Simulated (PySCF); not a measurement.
# C3H6BFO: geometry relaxation

System: C3H6BFO, SMILES C=CB(F)OC.
Method: PBE0-D3(BJ)/def2-SVP geometry optimisation from the GFN2-xTB point and Hessian, gas phase (PySCF 2.14.0).

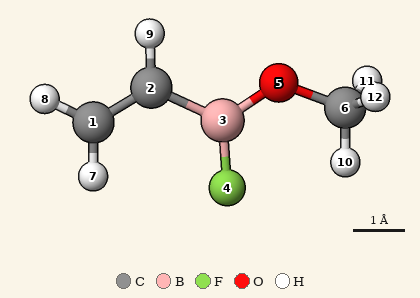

**Figure 1.** The input geometry (ball-and-stick view, seen at a tilt; atoms are numbered from 1 in the order of the input).

### Summary

- outcome: converged
- total energy: −317.348525 hartree
- hardware: 1 CPU thread, shared host
- wall time: 18 s
- peak memory: 0.55 GiB

### Input
```
{"job": {"xc": "PBE0", "basis": "def2-SVP", "kind": "refine"}, "charge": 0, "multiplicity": 1}
C     -2.189420    -0.413043    -1.328705
C     -1.462892    -0.429959    -0.216573
B      0.024337     0.042390    -0.148411
F      0.633253     0.498027    -1.262201
O      0.699421    -0.000148     0.996663
C      2.042847     0.401046     1.160224
H     -1.772456    -0.062105    -2.258856
H     -3.215783    -0.743416    -1.359255
H     -1.916142    -0.789469     0.698223
H      2.473185     0.759903     0.223685
H      2.074380     1.196355     1.907457
H      2.614317    -0.455830     1.522212
```

The first line tells a small driver script what to run in PySCF; the rest is the geometry in Å.

Command:
```bash
OMP_NUM_THREADS=1 python <driver script> task.json out
```

### Log
```
step      E/eV     max force
  0     -8635.45976   0.9179
  1     -8635.49231   0.2491
  2     -8635.49318   0.0212
  3     -8635.49321   0.0030
```

### Trajectory as extended XYZ (Å, eV, eV/Å), 4 frames, from step=0 to step=3
```
12
Properties=species:S:1:pos:R:3:forces:R:3 step=0 energy=-8635.45976
C    -2.1894   -0.4130   -1.3287    0.0530   0.0270  -0.0440
C    -1.4629   -0.4300   -0.2166    0.6850   0.1620   0.2780
B     0.0243    0.0424   -0.1484   -0.3160   0.0910  -0.8570
F     0.6333    0.4980   -1.2622   -0.1010  -0.0630   0.1460
O     0.6994   -0.0001    0.9967    0.3050  -0.0460   0.6390
C     2.0428    0.4010    1.1602   -0.5380  -0.1500  -0.1180
H    -1.7725   -0.0621   -2.2589    0.2540   0.2130  -0.5650
H    -3.2158   -0.7434   -1.3593   -0.5790  -0.1920   0.0070
H    -1.9161   -0.7895    0.6982   -0.2290  -0.1750   0.4360
H     2.4732    0.7599    0.2237    0.1460   0.1040  -0.2420
H     2.0744    1.1964    1.9075    0.0990   0.1990   0.2030
H     2.6143   -0.4558    1.5222    0.2220  -0.1700   0.1180
12
Properties=species:S:1:pos:R:3:forces:R:3 step=1 energy=-8635.49231
C    -2.1758   -0.4090   -1.3343   -0.0230   0.0030  -0.0440
C    -1.4656   -0.4336   -0.1989   -0.0870  -0.0340   0.0270
B     0.0110    0.0397   -0.1389    0.0810  -0.0270   0.2340
F     0.6145    0.5019   -1.2401    0.0350   0.0320  -0.0880
O     0.6952   -0.0124    1.0250   -0.1230  -0.0020  -0.1630
C     2.0329    0.3970    1.1515    0.1110   0.0260   0.0490
H    -1.7328   -0.0490   -2.2707   -0.0160  -0.0130   0.0390
H    -3.2192   -0.7423   -1.3851    0.0440   0.0130   0.0030
H    -1.9445   -0.8015    0.7175    0.0380   0.0180  -0.0310
H     2.4532    0.7503    0.1968   -0.0200  -0.0130   0.0280
H     2.0973    1.2102    1.8931   -0.0110  -0.0320  -0.0340
H     2.6389   -0.4476    1.5187   -0.0300   0.0310  -0.0210
12
Properties=species:S:1:pos:R:3:forces:R:3 step=2 energy=-8635.49318
C    -2.1775   -0.4086   -1.3336   -0.0060  -0.0010  -0.0040
C    -1.4659   -0.4347   -0.1993    0.0000   0.0000  -0.0020
B     0.0123    0.0409   -0.1401   -0.0020   0.0040  -0.0190
F     0.6130    0.5043   -1.2467   -0.0050  -0.0050   0.0200
O     0.6954   -0.0108    1.0189    0.0090   0.0010   0.0060
C     2.0348    0.3970    1.1533    0.0010   0.0030  -0.0080
H    -1.7363   -0.0456   -2.2686   -0.0030  -0.0030   0.0090
H    -3.2194   -0.7436   -1.3835    0.0090   0.0030  -0.0010
H    -1.9387   -0.8047    0.7178    0.0020   0.0000  -0.0020
H     2.4591    0.7454    0.1996   -0.0020  -0.0010   0.0040
H     2.0939    1.2121    1.8910   -0.0010  -0.0020  -0.0020
H     2.6343   -0.4478    1.5258    0.0000   0.0010  -0.0010
12
Properties=species:S:1:pos:R:3:forces:R:3 step=3 energy=-8635.49321
C    -2.1772   -0.4086   -1.3338    0.0010   0.0000   0.0020
C    -1.4663   -0.4350   -0.1991    0.0010   0.0010  -0.0010
B     0.0114    0.0419   -0.1387    0.0010   0.0000  -0.0010
F     0.6113    0.5096   -1.2432   -0.0020   0.0010   0.0000
O     0.6959   -0.0129    1.0196    0.0010   0.0010   0.0000
C     2.0351    0.3961    1.1524   -0.0010   0.0000   0.0000
H    -1.7354   -0.0443   -2.2677   -0.0010   0.0010   0.0000
H    -3.2184   -0.7445   -1.3851   -0.0010  -0.0010   0.0000
H    -1.9391   -0.8065    0.7173    0.0000  -0.0020   0.0010
H     2.4597    0.7396    0.1972    0.0000   0.0000   0.0010
H     2.0938    1.2151    1.8859    0.0000  -0.0020  -0.0020
H     2.6343   -0.4468    1.5297    0.0010   0.0020  -0.0020
```

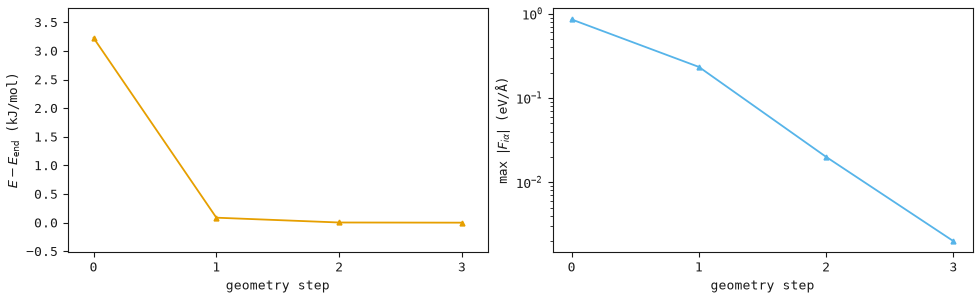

**Figure 2.** Progress of the relaxation, step by step (steps are counted from 0).

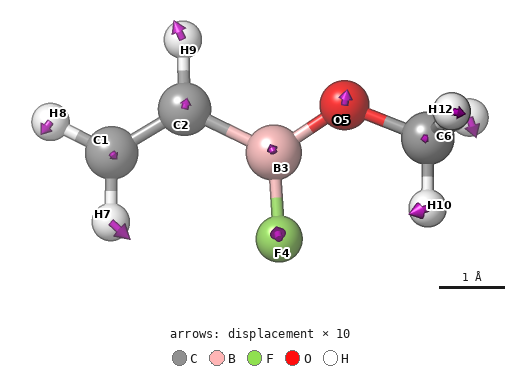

**Figure 3.** The starting structure with the displacements as pink arrows, magnified 10 times (ball-and-stick view, seen at a tilt). The two geometries are laid on each other by the best rigid fit. The energy falls by 3.23 kJ/mol in 3 geometry steps. Largest force component: 0.86 eV/Å at the start, 0.002 eV/Å at the end. The atom that moves furthest after the best rigid fit is H7 (0.042 Å). By element the largest moves are H 0.042 Å, F 0.031 Å, O 0.026 Å, C 0.018 Å, B 0.016 Å. Among the contacts that change: C1–H7 1.078 → 1.095 Å, B3–O5 1.330 → 1.347 Å, C1–C2 1.328 → 1.339 Å, C6–H10 1.091 → 1.100 Å. (Atoms are counted from 1 in the order of the input.)

Hardware used: one thread of Intel Xeon 6975P-C. The machine was shared with other jobs.
